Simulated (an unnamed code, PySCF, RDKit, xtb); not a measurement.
# GeSiNI: from the formula to a structure, part 2 of 2

Task: start from the formula GeSiNI, draw up candidate structures, narrow them down in stages, and characterise the one that lies lowest at 298.15 K.

xtb, the unnamed code and PySCF; isolated molecules. Earlier steps stand in the parts before.

## 12. Putting it together

Energies in kcal/mol from c601a; G adds the thermal terms to the CCSD(T)/def2-SVP + MP2/def2-TZVPP - MP2/def2-SVP energy. The columns left of the relaxed level are at the tight-binding geometries.

| label | SMILES | spin | GFN2-xTB | HF/STO-3G | r2SCAN-D4/def2-SVP | PBE0-D3(BJ)/def2-SVP | HF/def2-SVP | MP2/def2-SVP | CCSD(T)/def2-SVP + MP2/def2-TZVPP - MP2/def2-SVP | G | share at equilibrium | T1 |
| --- | --- | --- | --- | --- | --- | --- | --- | --- | --- | --- | --- | --- |
| c601a | [Si][N][Ge][I] ‡ | singlet | 0.0 | 0.0 | 0.0 | 0.0 | 0.0 | 0.0 | 0.0 | 0.0 | 100.0 % | 0.017 |
| c511a | [Ge][N][Si][I] ‡ | singlet | 18.1 | -6.2 | 4.3 | 4.7 | 7.6 | 5.1 | 4.8 | 4.9 | < 0.1 % | 0.019 |

‡ marks the bonded skeleton alone, with all bonds drawn single: no Lewis structure was assigned that passes a check against the bond lengths.

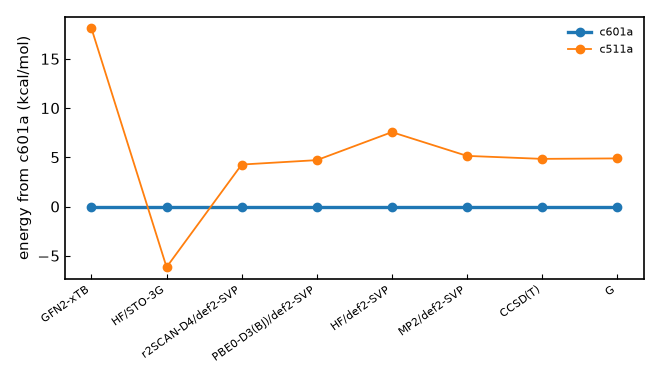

The finalists at each level, measured from c601a.

Lowest found: c601a, `[Si][N][Ge][I]` ‡, a singlet of point group Cs. Bond lengths: Ge1–I2 2.599 Å, Ge1–N3 1.816 Å, N3–Si4 1.587 Å. Angles: I2–Ge1–N3 99.2°, Ge1–N3–Si4 173.9°.

```xyz
4

Ge   -0.6372   -1.0469   -2.2941
I    -1.3694   -1.8828    0.0553
N    -0.2320   -2.6446   -3.0566
Si    0.1618   -3.9546   -3.8609
```

‡ marks the bonded skeleton alone, with all bonds drawn single: no Lewis structure was assigned that passes a check against the bond lengths.

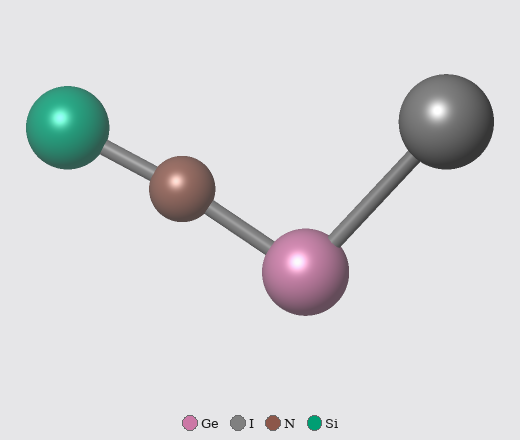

The lowest structure found, seen from a chosen angle (germanium pink, iodine grey, nitrogen brown, silicon teal).

## 13. Density, orbitals and dipole (PBE0/def2-TZVPD)

input.yaml reads:

```yaml
crystal:
  periodic: [false, false, false]
  atoms:
    - symbol: Ge
      position_ang: [-0.637179, -1.046866, -2.294120]
    - symbol: I
      position_ang: [-1.369389, -1.882849, 0.055262]
    - symbol: "N"
      position_ang: [-0.232001, -2.644568, -3.056562]
    - symbol: Si
      position_ang: [0.161829, -3.954620, -3.860890]
basis:
  gaussian:
    orbitals: def2-TZVPD
magnetization:
  spin_polarized: false
  initial_magnetization: 0
hamiltonian:
  xc: {name: PBE0}
output: {forces: true, orbitals: {seedname: orbitals}}
```

Command:

```
$ dft run input.yaml --threads 1 --pin off --max-ram 2610MiB --events-out events.jsonl --progress --plain --runs-dir runs
```

Standard output, shortened:

```text
Warning: RAYON_NUM_THREADS=1 ignored (pool sized by the plan → 1); use --threads N
Functional definition: PBE0
  name "PBE0"
[...]
1360 factors; their error is unknown
[...]
mean field -73976.77462580 eV, -2718.5963242393 hartree, gradient 5.9e-5 eV, S^2 0.000000; 0 other end points of the search recorded, 0 dependent functions left out
[...]
reference -73976.77465817 eV, -2718.5963254289 hartree; 39, 39 occupied and 154, 154 virtual orbitals, 1360 factors
Total energy: -73976.77465817 eV, -2718.5963254289 hartree
Atom 0 at    -0.637179    -1.046866    -2.294120 Å, force    -0.003943    -0.023754     0.017659 eV/Å
Atom 1 at    -1.369389    -1.882849     0.055262 Å, force     0.002631     0.022006    -0.013403 eV/Å
Atom 2 at    -0.232001    -2.644568    -3.056562 Å, force     0.145320    -0.505498    -0.290984 eV/Å
Atom 3 at     0.161829    -3.954620    -3.860890 Å, force    -0.144009     0.507246     0.286728 eV/Å
Dipole moment:     0.245925    -0.239757    -0.653212 e Å
```

It took 26 s on 1 thread of Intel Xeon at 2.50GHz (Skylake/Cascade Lake), shared host; peak memory 0.58 GiB.

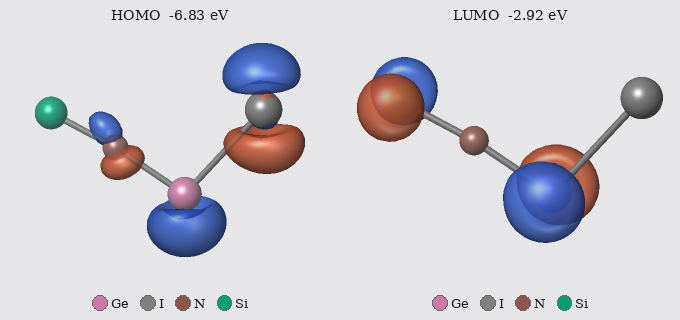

Frontier orbitals of this run, surfaces at ±0.2 Å^-3/2.

## 14. Frequencies after a tight-binding relaxation (GFN2-xTB)

start.xyz reads:

```xyz
4
c601a
Ge    -0.637179    -1.046866    -2.294120
I     -1.369389    -1.882849     0.055262
N     -0.232001    -2.644568    -3.056562
Si     0.161829    -3.954620    -3.860890
```

Command:

```
$ xtb start.xyz --gfn 2 --ohess tight
```

Standard output, shortened:

```text
* xtb version 6.7.1
[...]
          :  # basis functions                  34          :
[...]
          :  # electrons                        20          :
[...]
          :  Hamiltonian                  GFN2-xTB          :
[...]
          :  net charge                          0          :
          :  unpaired electrons                  0          :
[...]
   *** convergence criteria satisfied after 128 iterations ***
[...]
   *** GEOMETRY OPTIMIZATION CONVERGED AFTER 15 ITERATIONS ***
[...]
   *** convergence criteria satisfied after 3 iterations ***
[...]
         ::                     SUMMARY                     ::
         :::::::::::::::::::::::::::::::::::::::::::::::::::::
         :: total energy             -10.477066944278 Eh    ::
         :: gradient norm              0.000055960018 Eh/a0 ::
         :: HOMO-LUMO gap              2.792481715220 eV    ::
         ::.................................................::
         :: SCC energy               -10.526695386398 Eh    ::
         :: -> isotropic ES            0.007631973617 Eh    ::
         :: -> anisotropic ES          0.007120947525 Eh    ::
         :: -> anisotropic XC         -0.017556080326 Eh    ::
         :: -> dispersion             -0.004775164796 Eh    ::
         :: repulsion energy           0.049628442119 Eh    ::
         :: add. restraining           0.000000000000 Eh    ::
         :: total charge              -0.000000000000 e     ::
         :::::::::::::::::::::::::::::::::::::::::::::::::::::
[...]
        10        2.0000           -0.3586008              -9.7580 (HOMO)
        11                         -0.2559790              -6.9655 (LUMO)
[...]
     #   Z          covCN         q      C6AA      α(0)
     1  32 Ge       1.721     0.317   248.493    32.954
     2  53 I        0.867    -0.301   394.597    34.292
     3   7 N        1.659    -0.418    31.607     8.297
     4  14 Si       0.844     0.402   223.302    32.474
[...]
molecular dipole:
                 x           y           z       tot (Debye)
 q only:        0.617      -0.471      -1.673
   full:        1.029       0.064      -3.011       8.090
molecular quadrupole (traceless):
[...]
          | TOTAL ENERGY              -10.477066944280 Eh   |
          | TOTAL ENTHALPY            -10.464969839318 Eh   |
          | TOTAL FREE ENERGY         -10.505297746529 Eh   |
          | GRADIENT NORM               0.000055725828 Eh/α |
[...]
```

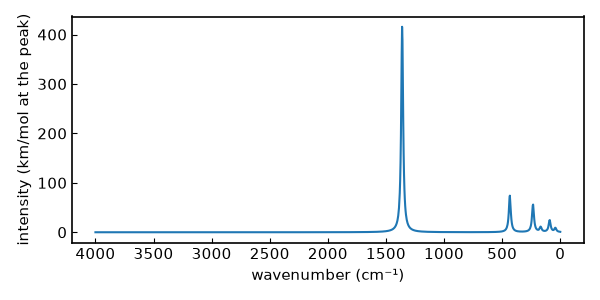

Harmonic infrared spectrum, unscaled, lines broadened by 10 cm⁻¹.

## 15. Electronic excitations (TD-B3LYP/def2-SVPD)

An in-house driver calls PySCF's response routines at TD-B3LYP/def2-SVPD; it has no typed input.

Standard output:

```text
coarse grid: 26976 points
cycle   1  E = -2714.0520575910  dE = -2.718e+01  |g| = 3.712e+00  |ddm| = 1.046e+01
cycle   2  E = -2661.8689961192  dE =  5.218e+01  |g| = 8.725e+00  |ddm| = 3.029e+01
cycle   3  E = -2716.8408118825  dE = -5.497e+01  |g| = 1.703e+00  |ddm| = 2.900e+01
cycle   4  E = -2713.6551648322  dE =  3.186e+00  |g| = 2.827e+00  |ddm| = 6.034e+00
cycle   5  E = -2718.6827019594  dE = -5.028e+00  |g| = 3.922e-01  |ddm| = 4.627e+00
cycle   6  E = -2718.5537282608  dE =  1.290e-01  |g| = 7.579e-01  |ddm| = 1.736e+00
cycle   7  E = -2718.7561869045  dE = -2.025e-01  |g| = 1.242e-01  |ddm| = 8.967e-01
cycle   8  E = -2718.7605986484  dE = -4.412e-03  |g| = 6.947e-02  |ddm| = 1.971e-01
cycle   9  E = -2718.7617189167  dE = -1.120e-03  |g| = 1.395e-02  |ddm| = 7.042e-02
cycle  10  E = -2718.7618051009  dE = -8.618e-05  |g| = 3.982e-03  |ddm| = 3.238e-02
cycle  11  E = -2718.7618095054  dE = -4.405e-06  |g| = 8.912e-04  |ddm| = 6.257e-03
final grid: 50000 points
cycle  12  E = -2718.7618629784  dE =  9.065e-08  |g| = 9.986e-04  |ddm| = 3.312e-03
cycle  13  E = -2718.7618624929  dE =  4.855e-07  |g| = 1.456e-03  |ddm| = 3.845e-03
cycle  14  E = -2718.7618633830  dE = -8.900e-07  |g| = 2.504e-04  |ddm| = 2.431e-03
cycle  15  E = -2718.7618633929  dE = -9.913e-09  |g| = 6.127e-05  |ddm| = 3.236e-04
cycle  16  E = -2718.7618633938  dE = -8.904e-10  |g| = 1.731e-05  |ddm| = 6.437e-05
converged SCF energy = -2718.7618633938

Static polarisability (au): isotropic 115.331, principal 78.023 104.970 163.000

Singlet excitations
state   eV       nm        f      main configurations
  1   2.7470    451.3   0.00622   H->L 0.99
  2   2.9069    426.5   0.00069   H-1->L 0.99
  3   3.4163    362.9   0.01439   H-2->L 0.83, H->L+1 0.09
  4   3.7734    328.6   0.02683   H->L+1 0.83, H-1->L+1 0.11
  5   4.1757    296.9   0.00010   H-2->L+1 0.96
  6   4.1866    296.1   0.14994   H-1->L+1 0.71, H-4->L 0.09, H-2->L 0.09
  7   4.3541    284.8   0.00051   H->L+2 0.83, H-1->L+2 0.12
  8   4.4527    278.4   0.01690   H-3->L 0.44, H-1->L+2 0.39, H-5->L 0.10

Triplet excitations (Tamm-Dancoff, eV): 2.1991 2.7759 2.9521
```

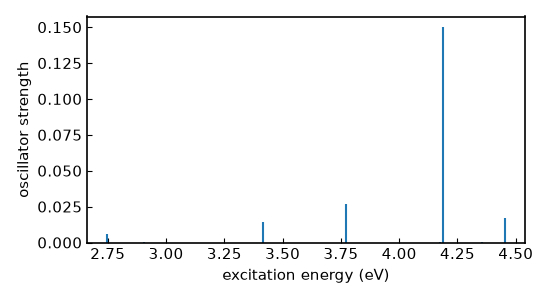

Vertical excitations as sticks.

The roots found:

| excited state | energy (eV) | strength |
| --- | --- | --- |
| 1 | 2.747 | 0.0062 |
| 2 | 2.907 | 0.0007 |
| 3 | 3.416 | 0.0144 |
| 4 | 3.773 | 0.0268 |
| 5 | 4.176 | 0.0001 |
| 6 | 4.187 | 0.1499 |
| 7 | 4.354 | 0.0005 |
| 8 | 4.453 | 0.0169 |

## 16. The cation at the same geometry (PBE0/def2-TZVPD)

input.yaml reads:

```yaml
crystal:
  periodic: [false, false, false]
  atoms:
    - {symbol: Ge, position_ang: [-0.637179, -1.046866, -2.294120]}
    - {symbol: I, position_ang: [-1.369389, -1.882849, 0.055262]}
    - {symbol: "N", position_ang: [-0.232001, -2.644568, -3.056562]}
    - {symbol: Si, position_ang: [0.161829, -3.954620, -3.860890]}
basis:
  gaussian: {orbitals: def2-TZVPD}
total_charge: 1
magnetization: {spin_polarized: true, initial_magnetization: 1}
hamiltonian: {xc: pbe0}
```

Command:

```
$ dft run input.yaml --threads 1 --pin off --max-ram 2610MiB --events-out events.jsonl --progress --plain --runs-dir runs
```

Standard output:

```text
Warning: RAYON_NUM_THREADS=1 ignored (pool sized by the plan → 1); use --threads N
[... 2 set-up lines as earlier in the session ...]
  parameter a = 0.25
  parameter kappa = 0.804
  parameter beta = 0.06672455060314922
  exchange = (1 - a)*pbe_x(kappa = kappa, mu = beta*pi^2/3) + a*exact_x
  correlation = pbe_c(beta = beta)
1360 factors; their error is unknown
mean field evaluation 1: about -73945.6758 eV, gradient 7.3e1 eV
mean field evaluation 2: about -73836.7596 eV, gradient 1.2e2 eV
mean field evaluation 4: about -73964.2422 eV, gradient 2.2e1 eV
mean field evaluation 8: about -73967.6982 eV, gradient 5.2e-1 eV
mean field evaluation 16: about -73968.1847 eV, gradient 8.2e-2 eV
mean field evaluation 32: about -73968.1849 eV, gradient 4.7e-5 eV
mean field -73968.18488156 eV, -2718.2806569610 hartree, gradient 1.9e-5 eV, S^2 0.762009; 4 other end points of the search recorded, 0 dependent functions left out
reference -73968.18490973 eV, -2718.2806579962 hartree; 39, 38 occupied and 154, 155 virtual orbitals, 1360 factors
Total energy: -73968.18490973 eV, -2718.2806579962 hartree
```

Run time: 84 s. Hardware: 1 thread of Intel Xeon at 2.50GHz (Skylake/Cascade Lake), shared host; peak memory 0.71 GiB.

Difference from the parent: 8.59 eV.

## 17. The anion at the same geometry (PBE0/def2-TZVPD)

input.yaml reads:

```yaml
basis:
  gaussian: {orbitals: def2-TZVPD}
crystal:
  periodic: [false, false, false]
  atoms:
    - {symbol: Ge, position_ang: [-0.637179, -1.046866, -2.294120]}
    - {symbol: I, position_ang: [-1.369389, -1.882849, 0.055262]}
    - {symbol: N, position_ang: [-0.232001, -2.644568, -3.056562]}
    - {symbol: Si, position_ang: [0.161829, -3.954620, -3.860890]}
total_charge: -1
magnetization: {spin_polarized: true, initial_magnetization: 1}
hamiltonian: {xc: {name: PBE0}}
scf: {lower_state_search: off}
```

Command:

```
$ dft run input.yaml --threads 1 --pin off --max-ram 2610MiB --events-out events.jsonl --progress --plain --runs-dir runs
```

Standard output, shortened:

```text
Warning: RAYON_NUM_THREADS=1 ignored (pool sized by the plan → 1); use --threads N
[... 2 set-up lines as earlier in the session ...]
[...]
1360 factors; their error is unknown
[...]
mean field -73978.18598464 eV, -2718.6481907200 hartree, gradient 5.6e-6 eV, S^2 0.775373; 0 other end points of the search recorded, 0 dependent functions left out
reference -73978.18602208 eV, -2718.6481920961 hartree; 40, 39 occupied and 153, 154 virtual orbitals, 1360 factors
Total energy: -73978.18602208 eV, -2718.6481920961 hartree
Checks for a lower state left out: stability, starts, cluster_reference, orbital_swaps, neighbouring_geometries, increment
```

Wall time 23 s (1 thread of Intel Xeon at 2.50GHz (Skylake/Cascade Lake), shared host); peak memory 0.6 GiB.

Parent less the species with the added electron: 1.41 eV.

## 18. The triplet at the same geometry (PBE0/def2-TZVPD)

input.yaml reads:

```yaml
crystal:
  periodic: [false, false, false]
  atoms:
    - {symbol: Ge, position_ang: [-0.637179, -1.046866, -2.294120]}
    - {symbol: I, position_ang: [-1.369389, -1.882849, 0.055262]}
    - {symbol: N, position_ang: [-0.232001, -2.644568, -3.056562]}
    - {symbol: Si, position_ang: [0.161829, -3.954620, -3.860890]}
basis:
  gaussian:
    orbitals: def2-TZVPD
total_charge: 0
magnetization:
  spin_polarized: true
  initial_magnetization: 2
hamiltonian:
  xc: {name: PBE0}
```

Command:

```
$ dft run input.yaml --threads 1 --pin off --max-ram 2610MiB --events-out events.jsonl --progress --plain --runs-dir runs
```

Standard output, shortened:

```text
Warning: RAYON_NUM_THREADS=1 ignored (pool sized by the plan → 1); use --threads N
[... 7 set-up lines as earlier in the session ...]
1360 factors; their error is unknown
mean field evaluation 1: about -73961.7135 eV, gradient 5.4e1 eV
mean field evaluation 2: about -73876.0505 eV, gradient 1.1e2 eV
mean field evaluation 4: about -73968.4338 eV, gradient 2.5e1 eV
mean field evaluation 8: about -73974.1163 eV, gradient 6.0e-1 eV
mean field evaluation 16: about -73974.6040 eV, gradient 2.9e-2 eV
mean field evaluation 32: about -73974.4150 eV, gradient 1.2e0 eV
mean field -73974.60397804 eV, -2718.5165544053 hartree, gradient 3.3e-5 eV, S^2 2.018416; 2 other end points of the search recorded, 0 dependent functions left out
reference -73974.60401045 eV, -2718.5165555966 hartree; 40, 38 occupied and 153, 155 virtual orbitals, 1360 factors
Total energy: -73974.60401045 eV, -2718.5165555966 hartree
```

Run time: 50 s. Hardware: 1 thread of Intel Xeon at 2.50GHz (Skylake/Cascade Lake), shared host; peak memory 0.71 GiB.

It lies 2.17 eV above the singlet.

## 19. Outcome

What follows sums up all 2 parts.

| quantity | value |
| --- | --- |
| lowest structure found | [Si][N][Ge][I] ‡, singlet, Cs |
| next finalist | [Ge][N][Si][I] ‡, singlet, 4.9 kcal/mol higher in G |
| share at equilibrium, among the finalists | 100.0 % |
| funnel | 9 starts, 8 minima at GFN2-xTB, 6 screening runs, 3 relaxed, 2 ranked |
| harmonic wavenumbers, lowest and highest (PBE0-D3(BJ)/def2-SVP) | 62 and 1310 cm⁻¹ |
| rotational constants, same geometry | 0.1131, 0.02662, 0.02155 cm⁻¹ |
| dipole moment (PBE0/def2-TZVPD) | 3.54 D |
| HOMO energy (PBE0/def2-TZVPD) | -6.83 eV |
| LUMO energy (PBE0/def2-TZVPD) | -2.92 eV |
| HOMO–LUMO gap (PBE0/def2-TZVPD) | 3.92 eV |
| lowest excitation (TD-B3LYP/def2-SVPD) | 2.75 eV (f = 0.006) |
| strongest of the states computed, same level | 4.19 eV (f = 0.150) |
| lowest triplet excitation, same level, Tamm-Dancoff | 2.20 eV |
| vertical ionisation energy | 8.59 eV |
| vertical electron affinity | 1.41 eV |
| vertical triplet less singlet | +2.17 eV |

The lowest structure found is `[Si][N][Ge][I]` ‡. Among the finalists first place is clear (4.9 kcal/mol); structures outside the list aren't covered. GFN2-xTB, r2SCAN-D4/def2-SVP, PBE0-D3(BJ)/def2-SVP, HF/def2-SVP and MP2/def2-SVP already put its bonding pattern lowest among the structures in one piece; HF/STO-3G favours the singlet [Ge][N][Si][I] ‡. Spin-orbit coupling, which matters for elements this heavy, is left out. Lowest found is not proven lowest: the search is finite, and each finalist counts with one conformer.

‡ marks the bonded skeleton alone, with all bonds drawn single: no Lewis structure was assigned that passes a check against the bond lengths.
